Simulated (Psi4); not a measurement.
Single-point calculation, with input and output: CH$_{4}$F$_{2}$Si

System: CH$_{4}$F$_{2}$Si.
Method: B2PLYP/STO-3G, RKS (Psi4 1.11).

The geometry comes from this level: PBE0-D4/def2-TZVP.

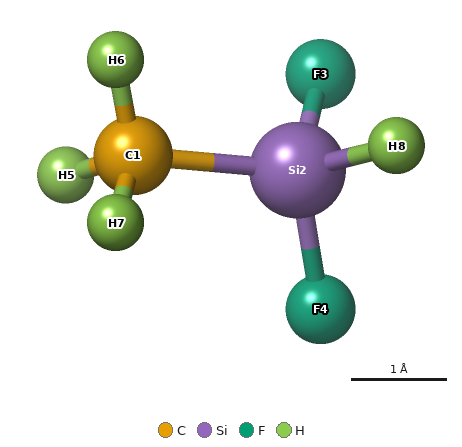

Figure 1. The structure (ball-and-stick view, seen at a tilt; atoms are numbered from 1 in the order of the input).

### The input (job.dat)
```
memory 1600 MB

molecule {
  0 1
  C     -0.387100     0.881700    -0.174700
  Si     0.329300    -0.775200     0.180600
  F      1.916300    -0.678300     0.226700
  F     -0.035400    -1.783900    -0.994000
  H     -0.013400     1.269000    -1.125400
  H     -0.122700     1.591000     0.613300
  H     -1.476800     0.824400    -0.231400
  H     -0.118100    -1.385700     1.449000
  symmetry c1
}

set {
  basis                STO-3G
  puream               true
  scf_type             df
  dft_radial_points    99
  dft_spherical_points 590
  num_frozen_docc      8
}

result = energy('b2plyp')
```

Machine: 1 thread of Intel Xeon @ 2.60GHz (Ice Lake), 24 GiB of memory available, shared host.

Run as:
```bash
psi4 -n 1 job.dat job.out
```

### What the program printed
```
Psi4 1.11 release

   => Loading Basis Set <=

    Name: STO-3G
    Role: ORBITAL
    Keyword: BASIS

         ---------------------------------------------------------
                                   SCF
                              RKS Reference
                        1 Threads,   1525 MiB Core
         ---------------------------------------------------------

  ==> Geometry <==

    Molecular point group: c1
    Full point group: C1

    Geometry (in Angstrom), charge = 0, multiplicity = 1:

       Center              X                  Y                   Z               Mass
    ------------   -----------------  -----------------  -----------------  -----------------
         C           -0.857280327725     1.559322973736    -0.041656687209    12.000000000000
         SI          -0.140880327725    -0.097577026264     0.313643312791    27.976926534650
         F            1.446119672275    -0.000677026264     0.359743312791    18.998403162730
         F           -0.505580327725    -1.106277026264    -0.860956687209    18.998403162730
         H           -0.483580327725     1.946622973736    -0.992356687209     1.007825032230
         H           -0.592880327725     2.268622973736     0.746343312791     1.007825032230
         H           -1.946980327725     1.502022973736    -0.098356687209     1.007825032230
         H           -0.588280327725    -0.708077026264     1.582043312791     1.007825032230

  Running in c1 symmetry.

  Rotational constants: A =      0.22612  B =      0.20293  C =      0.12434 [cm^-1]
  Rotational constants: A =   6778.84478  B =   6083.67208  C =   3727.58435 [MHz]
  Nuclear repulsion =  183.047944540804366

  Charge       = 0
  Multiplicity = 1
  Electrons    = 42
  Nalpha       = 21
  Nbeta        = 21

  ==> Algorithm <==

  SCF Algorithm Type is DF.
  DIIS enabled.
  MOM disabled.
  Fractional occupation disabled.
  Guess Type is SAD.
  Energy threshold   = 1.00e-06
  Density threshold  = 1.00e-06
  Integral threshold = 1.00e-12

  ==> Primary Basis <==

  Basis Set: STO-3G
    Blend: STO-3G
    Number of shells: 18
    Number of basis functions: 28
    Number of Cartesian functions: 28
    Spherical Harmonics?: true
    Max angular momentum: 1

  ==> DFT Potential <==

   => LibXC <=

    Version 7.1.2

   => Composite Functional: B2PLYP <=

    B2PLYP Double Hybrid Exchange-Correlation Functional

    Deriv               =              1
    GGA                 =           TRUE
    Meta                =          FALSE

    Exchange Hybrid     =           TRUE
    MP2 Hybrid          =           TRUE

   => Exchange Functionals <=

    0.4700     XC_GGA_X_B88

   => Exact (HF) Exchange <=

    0.5300               HF

   => Correlation Functionals <=

    0.7300     XC_GGA_C_LYP

   => MP2 Correlation <=

    0.2700       MP2

   => LibXC Density Thresholds  <==

    XC_GGA_C_LYP:  1.00E-14
    XC_GGA_X_B88:  1.00E-15

   => Molecular Quadrature <=

    Radial Scheme          =       TREUTLER
    Pruning Scheme         =           NONE
    Nuclear Scheme         =       TREUTLER

    Blocking Scheme        =         OCTREE
    BS radius alpha        =              1
    Pruning alpha          =              1
    Radial Points          =             99
    Spherical Points       =            590
    Total Points           =         439267
    Total Blocks           =           3181
    Max Points             =            256
    Max Functions          =             27
    Weights Tolerance      =       1.00E-15

   => Loading Basis Set <=

    Name: (STO-3G AUX)
    Role: JKFIT
    Keyword: DF_BASIS_SCF

  ==> Integral Setup <==

  DFHelper Memory: AOs need 0.004 GiB; user supplied 0.829 GiB.
  SCF_SUBTYPE=INCORE selected. In-core MEM_DF algorithm will be used.
  Using in-core AOs.

  ==> MemDFJK: Density-Fitted J/K Matrices <==

    J tasked:                   Yes
    K tasked:                   Yes
    wK tasked:                   No
    Memory [MiB]:               848
    Algorithm:                 Core
    Schwarz Cutoff:           1E-12
    Mask sparsity (%):       1.5306
    Fitting Condition:        1E-10

   => Auxiliary Basis Set <=

  Basis Set: (STO-3G AUX)
    Blend: DEF2-UNIVERSAL-JKFIT
    Number of shells: 137
    Number of basis functions: 429
    Number of Cartesian functions: 510
    Spherical Harmonics?: true
    Max angular momentum: 4

  Cached 100.0% of DFT collocation blocks in 0.289 [GiB].

  Minimum eigenvalue in the overlap matrix is 2.3082081590E-01.
  Reciprocal condition number of the overlap matrix is 1.0011763035E-01.
    Using symmetric orthogonalization.

  ==> Pre-Iterations <==

  SCF Guess: Superposition of Atomic Densities via on-the-fly atomic UHF (no occupation information).

   -------------------------
    Irrep   Nso     Nmo
   -------------------------
     A         28      28
   -------------------------
    Total      28      28
   -------------------------

  ==> Iterations <==

                           Total Energy        Delta E     RMS |[F,P]|

   @DF-RKS iter SAD:  -520.49068450465302   -5.20491e+02   0.00000e+00
   @DF-RKS iter   1:  -522.44498209329277   -1.95430e+00   1.06044e-02 ADIIS/DIIS
   @DF-RKS iter   2:  -522.50834328196868   -6.33612e-02   5.41750e-03 ADIIS/DIIS
   @DF-RKS iter   3:  -522.52440077022527   -1.60575e-02   4.60334e-04 ADIIS/DIIS
   @DF-RKS iter   4:  -522.52454063738037   -1.39867e-04   1.66880e-04 ADIIS/DIIS
   @DF-RKS iter   5:  -522.52455815766859   -1.75203e-05   2.37732e-05 DIIS
   @DF-RKS iter   6:  -522.52455865241404   -4.94745e-07   3.44480e-06 DIIS
   @DF-RKS iter   7:  -522.52455866452055   -1.21065e-08   2.12834e-07 DIIS
  Energy and wave function converged.

  ==> Post-Iterations <==

   Electrons on quadrature grid:
      Ntotal   =   42.0000008386 ; deviation = 8.386e-07

    Orbital Energies [Eh]
    ---------------------

    Doubly Occupied:

       1A    -66.533101     2A    -24.930091     3A    -24.929888
       4A    -10.400707     5A     -5.521967     6A     -3.709228
       7A     -3.708039     8A     -3.706653     9A     -1.226367
      10A     -1.200426    11A     -0.772088    12A     -0.532474
      13A     -0.450496    14A     -0.444537    15A     -0.399013
      16A     -0.380379    17A     -0.363986    18A     -0.289567
      19A     -0.280224    20A     -0.277968    21A     -0.260000

    Virtual:

      22A      0.364732    23A      0.391841    24A      0.410976
      25A      0.478903    26A      0.576645    27A      0.583540
      28A      0.592574

    Final Occupation by Irrep:
              A
    DOCC [    21 ]
    NA   [    21 ]
    NB   [    21 ]

  @DF-RKS Final Energy:  -522.52455866452055

   => Energetics <=

    Nuclear Repulsion Energy =            183.0479445408043659
    One-Electron Energy =               -1093.6838725495772451
    Two-Electron Energy =                 411.6170358304204342
    DFT Exchange-Correlation Energy =     -23.5056664861680424
    Empirical Dispersion Energy =           0.0000000000000000
    VV10 Nonlocal Energy =                  0.0000000000000000
    Total Energy =                       -522.5245586645205549

Computation Completed

Properties will be evaluated at   0.000000,   0.000000,   0.000000 [a0]

Properties computed using the SCF density matrix

 Multipole Moments:

 ------------------------------------------------------------------------------------
     Multipole            Electronic (a.u.)      Nuclear  (a.u.)        Total (a.u.)
 ------------------------------------------------------------------------------------

 L = 1.  Multiply by 2.5417464519 to convert [e a0] to [Debye]
 Dipole X            :          3.9828074           -4.2762117           -0.2934043
 Dipole Y            :         -5.4443390            5.7380870            0.2937481
 Dipole Z            :         -1.4369136            1.6399405            0.2030269
 Magnitude           :                                                    0.4621622

 ------------------------------------------------------------------------------------

	total time  =          5 seconds =       0.08 minutes

   => Loading Basis Set <=

    Name: (STO-3G AUX)
    Role: RIFIT
    Keyword: DF_BASIS_MP2

	 --------------------------------------------------------
	                          DF-MP2
	      2nd-Order Density-Fitted Moller-Plesset Theory
	              RMP2 Wavefunction,   1 Threads

	 --------------------------------------------------------

   => Auxiliary Basis Set <=

  Basis Set: (STO-3G AUX)
    Blend: DEF2-SVP-RI
    Number of shells: 92
    Number of basis functions: 262
    Number of Cartesian functions: 298
    Spherical Harmonics?: true
    Max angular momentum: 3

	 --------------------------------------------------------
	                 NBF =    28, NAUX =   262
	 --------------------------------------------------------
	   CLASS    FOCC     OCC    AOCC    AVIR     VIR    FVIR
	   PAIRS       8      21      13       7       7       0
	 --------------------------------------------------------

	-----------------------------------------------------------
	 ==================> DF-MP2 Energies <====================
	-----------------------------------------------------------
	 Reference Energy          =    -522.5245586645205549 [Eh]
	 Singles Energy            =      -0.0000000000000000 [Eh]
	 Same-Spin Energy          =      -0.0216135568222387 [Eh]
	 Opposite-Spin Energy      =      -0.1345838313600887 [Eh]
	 Correlation Energy        =      -0.1561973881823274 [Eh]
	 Total Energy              =    -522.6807560527029182 [Eh]
	-----------------------------------------------------------
	 ================> DF-SCS-MP2 Energies <==================
	-----------------------------------------------------------
	 SCS Same-Spin Scale       =       0.3333333333333333 [-]
	 SCS Opposite-Spin Scale   =       1.2000000000000000 [-]
	 SCS Same-Spin Energy      =      -0.0072045189407462 [Eh]
	 SCS Opposite-Spin Energy  =      -0.1615005976321064 [Eh]
	 SCS Correlation Energy    =      -0.1687051165728526 [Eh]
	 SCS Total Energy          =    -522.6932637810933784 [Eh]
	-----------------------------------------------------------

    B2PLYP Energy Summary
    ---------------------
    DFT Reference Energy                  =  -522.5245586645205549
    Scaled MP2 Correlation                =    -0.0421732948092284
    @Final double-hybrid DFT total energy =  -522.5667319593297862

	total time  =          0 seconds =       0.00 minutes

    Psi4 run time: 0:00:05.30
```

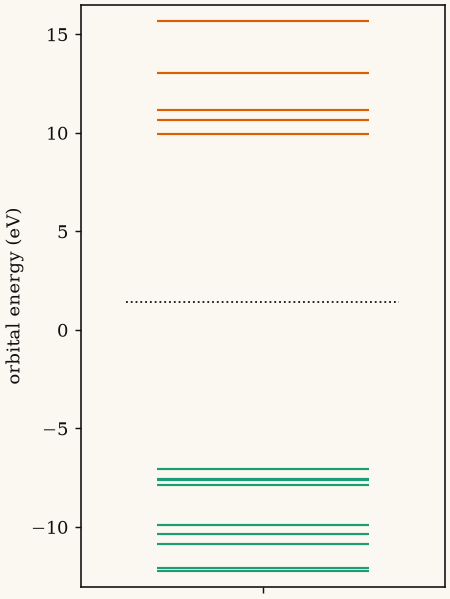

Figure 2. Orbital energies near the frontier; the dotted line parts filled from empty levels, and levels within 0.02 eV of each other stand side by side. Highest filled −7.08 eV, lowest empty 9.92 eV, 17.00 eV apart.

### Summary

| quantity | value |
| --- | --- |
| outcome | converged |
| total energy | −522.566732 hartree |
| SCF energy | −522.524559 hartree |
| basis functions | 28 |
| HOMO | −7.07 eV |
| LUMO | 9.92 eV |
| wall time | 6.9 s |
| peak memory | 0.54 GiB |
